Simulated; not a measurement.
# 1T-TiS2 zigzag nanoribbon, bare edges (64 atoms): cost and accuracy of settings, part 2 of 3

Aim: see how far forces and energy of 1T-TiS2 zigzag nanoribbon, bare edges (64 atoms) move when the settings change, and what each change costs. A setting counts as converged where the r.m.s. difference of forces stays under 1 % of the r.m.s. force.

Kohn-Sham DFT, PBE, PAW (set soft_2), plane waves.

The cell: 24 Ti and 40 S. The main run has no spin polarisation. Only the Γ point is sampled in the main run, in a cell whose periodic width is 14 Å.

So far. Step 3 (Functional revPBE): Forces differ from the reference by 85 meV/Å r.m.s., 11 % of their size. Step 4 (Accuracy low): Forces differ from the reference by 0.001 meV/Å r.m.s., 1.0e-4 % of their size. The change had no effect here: energy, forces and cycles are those of the reference.

### Step 5. Cutoff 250 eV

The basis is cut, and this run measures the price in accuracy. It goes from 420 to 250 eV.

input.yaml reads:

```yaml
crystal:
  lattice:
    - [13.64, 0.0, 0.0]
    - [0.0, 26.76573, 0.0]
    - [0.0, 0.0, 14.86]
  atoms:
    [... the 64 atom lines of step 2 ...]
kpoints:
  mp_grid: { grid: [1, 1, 1] }
hamiltonian:
  xc: pbe
scf:
  occupations: { method: fermi_dirac, width: 0.025 }
output:
  forces: true
  populations: intrinsic
  dos:
    method: { smearing: { sigma: 0.08 } }
    de: 0.1
    projected: { site_lists: { S: [S], Ti: [Ti] } }
  eigenvalues: true
basis:
  ecutwfc: "250 eV"
```

Run with:

```
$ dft run input.yaml --threads 8 --pin off --max-ram 15872MiB --backend cpu --events-out ev --progress --plain --runs-dir out
```

Numbers of over 12 decimals in the logs are rounded to 6 here.

The log of the run:

```text
Warning: basis.ecutwfc = 250 eV is below the records' recommended 420 eV, and the density's cutoff is lower with it unless basis.ecutrho_ratio is high enough to keep the records' density cutoff: compare with a run at a higher cutoff
[...]
Crystal: 64 atoms, lattice volume = 5425.157 Å³
Basis set: ecut = 250 eV, 48673 PW (Γ), exchange–correlation on 144×288×160 points (8 copies of the dense FFT grid, shifted against one another)
Bands: 328, of which v1, the nominal top of the filled ones, is band 264 counted from 1 (263 counted from 0)
Symmetry: 1 space group operations
[...]
k-points: 1
[...]
SCF iter   1: F=—  HF=-96110.880973 eV  |F-HF|=—  |Δ(HF+E_count)|=         —  Δρ=1.00e-2  dr2=7.44e0  ethr=1.77e-3  ⟨swp⟩=7.0  Hψ=1374  notcnv=0  defer=14
[...]
SCF iter  14: F=-96109.608600 eV  HF=-96109.608600 eV  |F-HF|=1.95e-9  |Δ(HF+E_count)|=   4.83e-8  Δρ=3.95e-7  dr2=2.04e-8  ethr=1.89e-11  ⟨swp⟩=14.0  Hψ=1164  notcnv=0
SCF 1 converged in 14 iterations: F = -96109.608600 eV  dr2 = 2.04e-8
[...]
SCF converged after 14 iterations
Free energy (F): -96109.608600 eV
[...]
Internal energy: -96109.507466 eV  (E = F + TS)
E sigma→0 (E₀):  -96109.558033 eV
Entropy (-TS):   -0.101134 eV (-1.580 meV/atom)
Fermi energy:    -1.544412 eV
[...]
--- Forces (eV/Å), atoms counted from 1 ---
  atom   1  Ti    -0.16834582     2.42905151    -0.25522717
  atom   2  S     -0.21433431    -1.57989296     0.02123450
  atom   3  S      0.20309486    -1.34455358     0.31915888
  atom   4  Ti    -0.28516932     1.17850563    -0.31935673
  atom   5  S     -0.13589647    -0.35935980     0.09221875
  atom   6  S     -0.06398654    -0.20562704    -0.17590509
  atom   7  Ti     0.03465115     0.17756261     0.06190898
  atom   8  S     -0.00122110    -0.06752671     0.19101909
  atom   9  S      0.01099407    -0.05273915    -0.00000292
  atom  10  Ti    -0.06316301    -0.53149138     0.02689988
  atom  11  S     -0.10327219     0.43328387     0.59341611
  atom  12  S      0.02679337     0.18506790    -0.39832715
  atom  13  Ti    -0.18990320    -1.14495833     0.38603099
  atom  14  S      0.09613735     1.59772730    -0.40129689
[...]
atom  63  S      0.00145299     1.66488258    -0.33813915
  atom  64  Ti     0.06183011    -2.36775035     0.27592826
  max |Σ_I F_I| component: 2.31e-5 eV/Å
--- Band table (eV) ---
[...]
--- intrinsic populations: 64 sites ---
  site symbol       q [e]
     0     Ti     11.4564
     1      S      6.4180
     2      S      6.3781
[...]
63     Ti     11.4761
  spilling = 0.000000 (of n_electrons = 528.000000)
```

Run time: 57 s. Hardware: 8 threads of Arm Neoverse N1, shared host; peak memory 2.6 GiB; 4.6 min of CPU time.

The program notes that the cutoff lies under the one recommended for these potentials.

Forces differ from the reference by 61 meV/Å r.m.s., 7.9 % of their size, far over a tolerance of 1 %; the energy by +434 meV/atom. The setting is coarser than the default on purpose.

### Step 6. K-mesh 2×1×1

Large cells are often run on few k-points; this run checks whether the reference had enough.

input.yaml, the sections that differ from step 5:

```yaml
kpoints:
  mp_grid: { grid: [2, 1, 1] }
output:
  forces: true
  populations: intrinsic
  dos:
    method: { smearing: { sigma: 0.1 } }
    de: 0.1
    projected: { site_lists: { S: [S], Ti: [Ti] } }
  eigenvalues: true
# crystal, hamiltonian, scf: as in step 5
# basis: removed
```

The log of the run:

```text
[...]
Crystal: 64 atoms, lattice volume = 5425.157 Å³
Basis set: ecut = 420 eV, 105961 PW (Γ), exchange–correlation on 192×360×200 points (8 copies of the dense FFT grid, shifted against one another)
Bands: 328, of which v1, the nominal top of the filled ones, is band 264 counted from 1 (263 counted from 0)
Symmetry: 1 space group operations
[...]
k-points: 2
[...]
SCF iter   1: F=—  HF=-96137.668970 eV  |F-HF|=—  |Δ(HF+E_count)|=         —  Δρ=6.49e-3  dr2=7.50e0  ethr=1.77e-3  ⟨swp⟩=9.0  Hψ=2964  notcnv=0  defer=12
[...]
SCF iter  13: F=—  HF=-96137.500092 eV  |F-HF|=—  |Δ(HF+E_count)|=   4.13e-7  Δρ=1.28e-6  dr2=2.39e-7  ethr=1.08e-10  ⟨swp⟩=2.0  Hψ=863  notcnv=0  defer=55
SCF iter  14: F=-96137.500092 eV  HF=-96137.500092 eV  |F-HF|=6.25e-8  |Δ(HF+E_count)|=   4.83e-8  Δρ=7.22e-7  dr2=7.49e-8  ethr=1.89e-11  ⟨swp⟩=15.5  Hψ=2629  notcnv=0
SCF 1 converged in 14 iterations: F = -96137.500092 eV  dr2 = 7.49e-8
[...]
SCF converged after 14 iterations
Free energy (F): -96137.500092 eV
[...]
Internal energy: -96137.324128 eV  (E = F + TS)
E sigma→0 (E₀):  -96137.412110 eV
Entropy (-TS):   -0.175965 eV (-2.749 meV/atom)
Fermi energy:    -1.470402 eV
[...]
Σ components = -96137.500092   (vs F -96137.500092, Δ=0.00e0)
--- Forces (eV/Å), atoms counted from 1 ---
  atom   1  Ti    -0.11011505     2.58697702    -0.38256558
  atom   2  S     -0.22195483    -1.49485052    -0.02036744
  atom   3  S      0.20084246    -1.37210164     0.42695855
  atom   4  Ti    -0.30021095     1.14784122    -0.35546053
[...]
atom  64  Ti     0.06925094    -2.50068852     0.38018663
  max |Σ_I F_I| component: 8.19e-5 eV/Å
--- Band table (eV) ---
[...]
--- intrinsic populations: 64 sites ---
  site symbol       q [e]
     0     Ti     11.4260
     1      S      6.4309
     2      S      6.3934
[...]
63     Ti     11.4454
  spilling = 0.000000 (of n_electrons = 528.000000)
```

Elapsed: 4.4 min, on 8 threads; peak memory 11 GiB.

The program notes that it cut back its work space to fit the memory limit.

Forces differ from the reference by 35 meV/Å r.m.s., 4.6 % of their size, over a tolerance of 1 %; the energy by -2.0 meV/atom. It took 4.4 min and 14 cycles; the reference's time can't be set against it, since the two runs asked for unlike analyses. This is the tighter run, so the reference isn't converged in this setting (nor is this run shown to be).

### Step 7. Other settings

Changed here: basis.ecutwfc = "300 eV", magnetization.spin_polarized = true, scf.occupations.method = "methfessel_paxton", scf.occupations.width = 0.15 and starting moments = "other".

input.yaml reads:

```yaml
crystal:
  lattice:
    - [13.64, 0.0, 0.0]
    - [0.0, 26.76573, 0.0]
    - [0.0, 0.0, 14.86]
  atoms:
    - { symbol: Ti, position: [0.00036, 0.22472, 0.49998], spin: -4.0 }
    - { symbol: S, position: [0.00205, 0.29724, 0.59595], spin: -1.0 }
    - { symbol: S, position: [0.12261, 0.26009, 0.40503], spin: -0.5 }
    - { symbol: Ti, position: [0.12723, 0.33463, 0.50124], spin: -1.0 }
    [... 54 atom lines left out ...]
    - { symbol: S, position: [0.87524, 0.62958, 0.59683], spin: -0.5 }
    - { symbol: S, position: [0.75209, 0.59172, 0.407], spin: 2.0 }
    - { symbol: Ti, position: [0.75062, 0.66568, 0.49967], spin: -2.0 }
    - { symbol: S, position: [0.74821, 0.7393, 0.59581], spin: 0.5 }
    - { symbol: S, position: [0.8748, 0.70261, 0.40609], spin: -0.5 }
    - { symbol: Ti, position: [0.87448, 0.77554, 0.50096], spin: 0.5 }
kpoints:
  mp_grid: { grid: [1, 1, 1] }
hamiltonian:
  xc: pbe
scf:
  occupations: { method: methfessel_paxton, width: 0.15 }
output:
  forces: true
  populations: true
  dos:
    method: { smearing: { sigma: 0.08 } }
    de: 0.1
    projected: { site_lists: { S: [S], Ti: [Ti] } }
  eigenvalues: true
basis:
  ecutwfc: "300 eV"
magnetization:
  spin_polarized: true
```

The log of the run:

```text
[...]
Warning: where an SCF of this run starts from atoms to list the orders of its open shells, Ti (sites 0, 15, from 0) starts with -2.00 μB on its 3d shell, in the place of the -4.00 μB that the deck gives it: its open shells can hold no more by Hund's first rule. To start from spheres of the given moment, type scf.initial_density.shell_occupations: []
[...]
Crystal: 64 atoms, lattice volume = 5425.157 Å³
Basis set: ecut = 300 eV, 64029 PW (Γ), exchange–correlation on 160×320×180 points (8 copies of the dense FFT grid, shifted against one another)
Bands: 379, of which v1, the nominal top of the filled ones, is band 264 counted from 1 (263 counted from 0)
Symmetry: 1 space group operations
[...]
k-points: 1
[...]
Starting moments: Σ|m| = 101 μB on 64 of 64 sites
[...]
SCF iter   1: F=—  HF=-96125.883160 eV  |F-HF|=—  |Δ(HF+E_count)|=         —  Δρ=2.73e-2 (↑2.68e-2 ↓2.73e-2)  dr2=1.20e2  dr2_m=2.98e1  M=3.425 μB ∫|m|=11.269 μB  β_m=0.30  ethr=3.10e-3  ⟨swp⟩=8.5  Hψ=3735  notcnv=0
[...]
spin=Collinear: LDOS preconditioning applied to the charge; magnetization (m = ρ↑ − ρ↓) channel mixes plain (no charge-response kernel on spin).
SCF iter   2: F=—  HF=-96126.812177 eV  |F-HF|=—  |Δ(HF+E_count)|=   9.29e-1  Δρ=1.94e-2 (↑1.85e-2 ↓1.94e-2)  dr2=4.53e1  dr2_m=1.54e1  M=5.019 μB ∫|m|=11.508 μB  β_m=0.53  ethr=3.10e-3  ⟨swp⟩=2.0  Hψ=1192  notcnv=0  defer=166
[...]
SCF iter  23: F=—  HF=-96135.982267 eV  |F-HF|=—  |Δ(HF+E_count)|=         —  Δρ=6.71e-4 (↑6.71e-4 ↓4.09e-4)  dr2=2.29e-1  dr2_m=7.59e-3  M=16.127 μB ∫|m|=18.549 μB  β_m=0.87  ethr=2.43e-8  ⟨swp⟩=2.0  Hψ=1238  notcnv=0  defer=161
[...]
iteration 23: the input's own smearing fills from here on; a Gaussian of 0.15 eV has filled iterations ahead of it
SCF iter  24: F=—  HF=-96135.968943 eV  |F-HF|=—  |Δ(HF+E_count)|=   1.33e-2  S|Δr|=    0.00e0  Δρ=2.54e-4 (↑1.75e-4 ↓2.54e-4)  dr2=1.36e-2  dr2_m=1.37e-3  M=16.062 μB ∫|m|=18.591 μB  β_m=0.90  ethr=2.43e-8  ⟨swp⟩=4.0  Hψ=1567  notcnv=0  defer=161
[...]
SCF iter  39: F=-96135.977330 eV  HF=-96135.977330 eV  |F-HF|=1.13e-8  |Δ(HF+E_count)|=   8.93e-8  S|Δr|=    0.00e0  Δρ=5.33e-7 (↑5.33e-7 ↓2.82e-7)  dr2=3.57e-8  dr2_m=5.23e-9  M=16.100 μB ∫|m|=18.726 μB  ethr=1.89e-11  ⟨swp⟩=12.0  Hψ=4092  notcnv=0
SCF 1 converged in 39 iterations: F = -96135.977330 eV  dr2 = 3.57e-8
[...]
this state was not tested for a lower state beside it, because cold or Methfessel-Paxton smearing, or corrected tetrahedra, fill the levels in a way that the test cannot read (fill_not_monotonic; see scf.lower_state_search)
SCF converged after 39 iterations
Magnetization: 16.1004 μB (272.0502 up, 255.9498 down)
Absolute magnetization: 18.7263 μB (∫|ρ↑−ρ↓|, with the PAW one-centre terms)
[...]
Per-site moments (μB) at R_I (Å): [(0.945542, 0.982025), (-0.039698, 0.993604), (-0.050964, 0.982025), (0.213384, 0.974092), (-0.011397, 0.997882), [...]
Free energy (F): -96135.977330 eV
[...]
Internal energy: -96136.022251 eV  (E = F + TS)
E sigma→0 (E₀):  -96135.988560 eV
Entropy (-TS):   0.044921 eV (0.702 meV/atom)
Fermi energy:    -1.684282 eV
Step filling:    the computed levels leave a gap of 0.0628 eV = 0.4 smearing widths at the electron count; against every level under it full and every level over it empty, smearing changes F+E_penalty+E_count by +29.357 meV and its σ→0 estimate by +18.127 meV
[...]
--- Forces (eV/Å), atoms counted from 1 ---
  atom   1  Ti    -0.10953339     2.38598325    -0.49001561
  atom   2  S     -0.22658689    -1.22848317     0.00310098
  atom   3  S      0.20637852    -1.36116623     0.42517806
  atom   4  Ti    -0.26421013     0.91655143    -0.23486056
  atom   5  S     -0.14222855    -0.27440124    -0.05433453
  atom   6  S     -0.07423768    -0.11832312    -0.01425008
  atom   7  Ti     0.02578058     0.10870718     0.12082352
  atom   8  S      0.00000203    -0.10618449     0.05301906
  atom   9  S      0.02506744    -0.02715678     0.13111567
  atom  10  Ti    -0.06458774    -0.45830548    -0.01669094
  atom  11  S     -0.09402444     0.35608382     0.47439018
  atom  12  S      0.01050494     0.09176813    -0.24311011
  atom  13  Ti    -0.21473871    -0.90147371     0.25180422
  atom  14  S      0.11763617     1.61717510    -0.52461077
[...]
atom  63  S     -0.00662908     1.29801767    -0.30645121
  atom  64  Ti     0.03514137    -2.30942264     0.51619202
  max |Σ_I F_I| component: 7.78e-5 eV/Å
--- Band table (eV) ---
[...]
--- Löwdin populations: 64 sites ---
  site symbol       q [e]    m [muB]
     0     Ti     11.3266     1.5582
     1      S      6.3741    -0.0651
     2      S      6.3652    -0.0770
[...]
63     Ti     11.3352     1.6411
  spilling = 0.007365 (of n_electrons = 528.000000)
```

Run time: 6.6 min. Hardware: 8 threads; peak memory 6.4 GiB.

The program notes that starting moments were not kept and the stability of the SCF solution was not settled. Further notices: given moment on shells.

Forces differ from the reference by 125 meV/Å r.m.s., 16 % of their size; the energy by +22 meV/atom. It took 6.6 min and 39 cycles; the reference's time can't be set against it, since the two runs asked for unlike analyses. The model changes along with numerical settings, so these numbers mix the two.

### Step 8. All settings compared

Differences are against the plane-wave reference (Kohn-Sham DFT, PBE, PAW (set soft_2), plane waves), whose r.m.s. force component is 0.771 eV/Å. Energies are set beside the reference only for runs with its functional, potentials and electron count. Times are for 8 threads of Arm Neoverse N1, shared host. The reference's time includes ELF and grids, which some other runs skip.

```
                                                                                                                                                                     run  Δ force, r.m.s. (meV/Å)  share of r.m.s. force (%)  Δ energy (meV/atom)  cycles     time  host memory (GiB)
                                                                                                                                                               reference                        -                          -                    -      13  2.3 min                5.2
                                                                                                                                                       functional revPBE                     85.1                       11.0                    -      14  2.1 min                5.2
                                                                                                                                                            accuracy low                    0.001                     1.0e-4                    0      13  1.9 min                5.2
                                                                                                                                                           cutoff 250 eV                     61.2                       7.93                  434      14     57 s                2.6
                                                                                                                                                            k-mesh 2×1×1                     35.2                       4.57                -1.96      14  4.4 min                 11
basis.ecutwfc = "300 eV", magnetization.spin_polarized = true, scf.occupations.method = "methfessel_paxton", scf.occupations.width = 0.15 and starting moments = "other"                      125                       16.1                 21.8      39  6.6 min                6.4
```

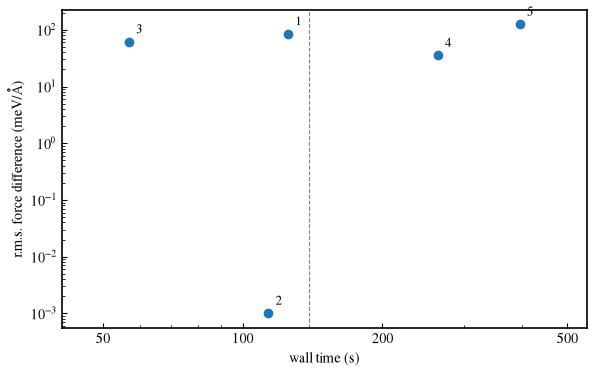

Force difference from the reference against wall time; the dashed line marks the reference's time. Points: 1 functional revPBE; 2 accuracy low; 3 cutoff 250 eV; 4 k-mesh 2×1×1; 5 basis.ecutwfc = "300 eV", magnetization.spin_polarized = true, scf.occupations.method = "methfessel_paxton", scf.occupations.width = 0.15 and starting moments = "other".

### Step 9. What the reference run shows

With the settings judged, the reference run is read for its physics.

Neighbours are counted within 2.88 Å (S-Ti).

Length of the force by element and coordination:

```csv
element,coordination,atoms,mean length of the force (eV/Å),spread,least,most
S,all,40,0.854,0.652,0.111,1.87
Ti,all,24,1.37,0.979,0.162,2.83
Ti,3,8,2.67,0.0802,2.59,2.83
Ti,6,16,0.724,0.420,0.162,1.27
```

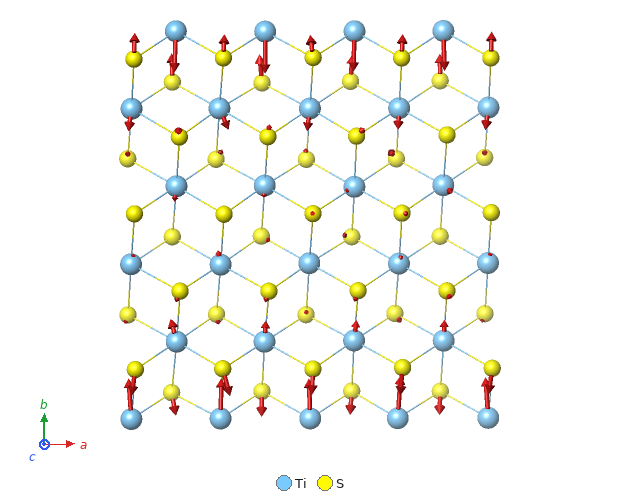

Forces as arrows; the longest in the cell is 2.83 eV/Å. Some periodic images of atoms are drawn too.

Löwdin charges by element and coordination (they lack the spilled electrons, 0.058 e an atom on average):

```csv
element,coordination,atoms,mean charge (e),spread,least,most
S,all,40,-0.337,0.0169,-0.381,-0.306
Ti,all,24,0.716,0.073,0.604,0.793
Ti,3,8,0.616,0.0069,0.604,0.628
Ti,6,16,0.767,0.0182,0.739,0.793
```

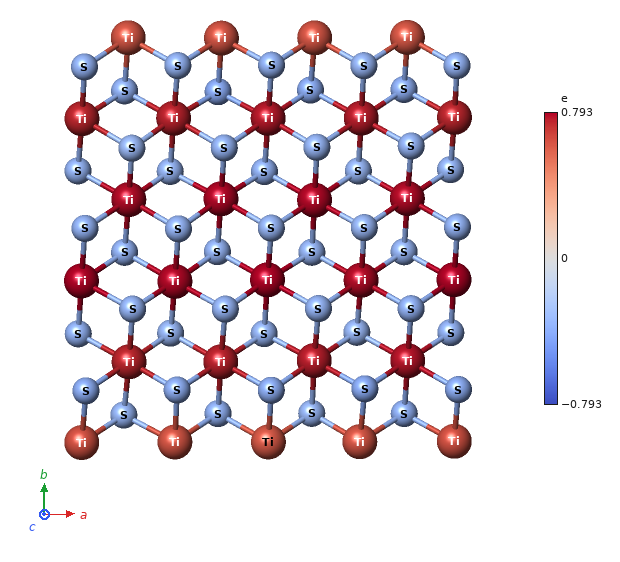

Atoms coloured by Löwdin charge. Some periodic images of atoms are drawn too.

States in the cell by windows of 1 eV, zero at the Fermi level; the larger projections on atomic orbitals stand beside the total:

```csv
from (eV),to (eV),total,S p,Ti d,Ti s,S s
-18,-14,0.0,0.0,0.0,0.0,0.0
-14,-13,13.1,0.3,0.1,3.8,8.9
-13,-12,54.9,0.7,3.6,2.6,47.6
-12,-11,12.0,0.1,0.9,0.1,10.7
-11,-6,0.0,0.0,0.0,0.0,0.0
-6,-5,8.0,5.4,1.4,1.0,0.1
-5,-4,57.7,42.7,9.5,2.9,1.5
-4,-3,58.3,41.6,13.1,1.6,1.0
-3,-2,72.9,50.8,19.1,0.7,1.3
-2,-1,38.8,32.7,4.8,0.3,0.4
-1,0,21.6,4.8,14.0,1.8,0.2
0,1,68.5,8.6,53.2,3.1,0.6
```

The stored curve holds about 337 of the 528 electrons; the rest, give or take the few that broadening carries across the Fermi level, lie in deeper levels below its range.

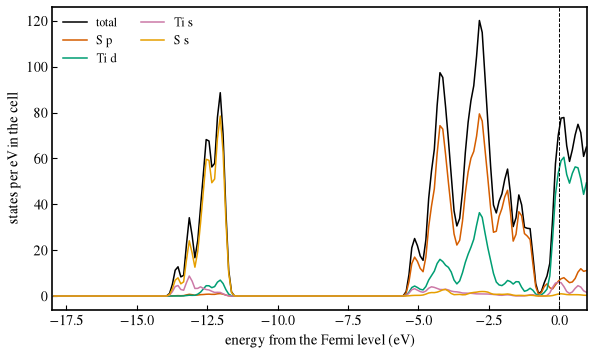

Total and projected density of states, with the broadening of the input.

The levels nearest the highest filled one (over half full), pooled over k-points and spins:

```
level less the highest filled one (eV)  occupation
                                -0.110        2.00
                                -0.094        1.99
                               -0.0235        1.90
                               -0.0174        1.88
                               -0.0111        1.84
                                     0        1.76
                                0.0986       0.253
                                 0.110       0.169
                                 0.122       0.106
                                 0.131       0.076
                                 0.175       0.013
                                 0.185       0.009
```

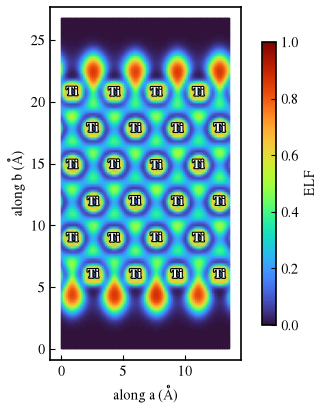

ELF in the ab plane at fractional z = 0.498, with atoms of Ti within 0.2 Å of it. It is the smooth field of the valence electrons, not physical close to the nuclei. The map starts off the cell's origin, so that atoms lie inside it.

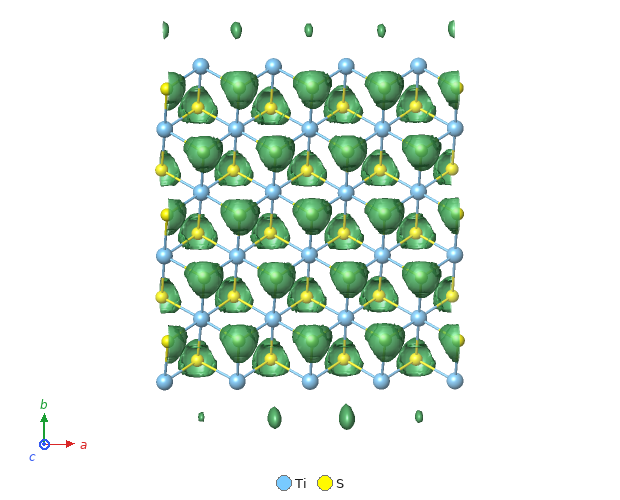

Surface of ELF = 0.85.

(Continued in part 3 of 3.)

[Logs are printed without paths, hosts, clocks, repeated set-up lines and the standing remarks that a program may print on its own settings, such as how far it seeks lower states.]

[Hosts, paths, dates, database ids (printed as entryN), source tags and the programs' standing remarks are cut or masked in the printed files.]
